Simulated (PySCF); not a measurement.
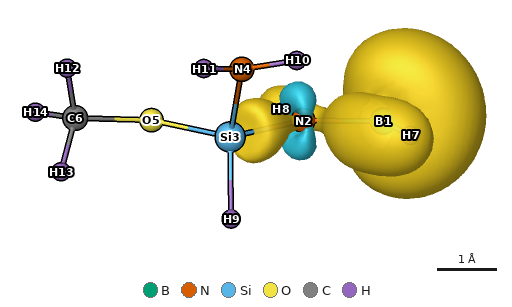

Figure. CH₈BN₂OSi (doublet). Isosurfaces of the spin density at +0.015 (yellow) and −0.015 e/Å³ (cyan), seen from one side.

Geometry: GFN2-xTB.

Level of theory: UKS B3LYP, pcH-1 on B C H N O Si, non-relativistic, mean-field spin-orbit, GIAO in PySCF.

| atom | x (Å) | y (Å) | z (Å) |
| --- | --- | --- | --- |
| B | 3.0114 | -0.2593 | -0.5511 |
| N | 1.6862 | -0.6347 | -0.6485 |
| Si | 0.3336 | -0.1010 | 0.3128 |
| N | 0.2182 | 1.6150 | 0.1669 |
| O | -0.9017 | -0.8498 | -0.4276 |
| C | -2.2540 | -0.6855 | -0.1448 |
| H | 3.3519 | 0.4990 | 0.2773 |
| H | 1.4085 | -1.3020 | -1.3552 |
| H | 0.4564 | -0.5886 | 1.6942 |
| H | 1.0734 | 2.1405 | 0.2456 |
| H | -0.5282 | 2.1054 | 0.6336 |
| H | -2.5833 | 0.3227 | -0.4079 |
| H | -2.4564 | -0.8512 | 0.9167 |
| H | -2.8167 | -1.4109 | -0.7340 |

Q: Where is the unpaired spin?

A: The unpaired spin (1 electron) lies mostly on B1 (about 0.8) and H7 (about 0.1), in electrons by Hirshfeld's partition.

The PySCF run behind this (14 atoms in its input) needed 46 s of wall time on one thread of Arm Neoverse V2, with a peak memory of 0.91 GiB. The host was shared with other jobs, which can slow a run.
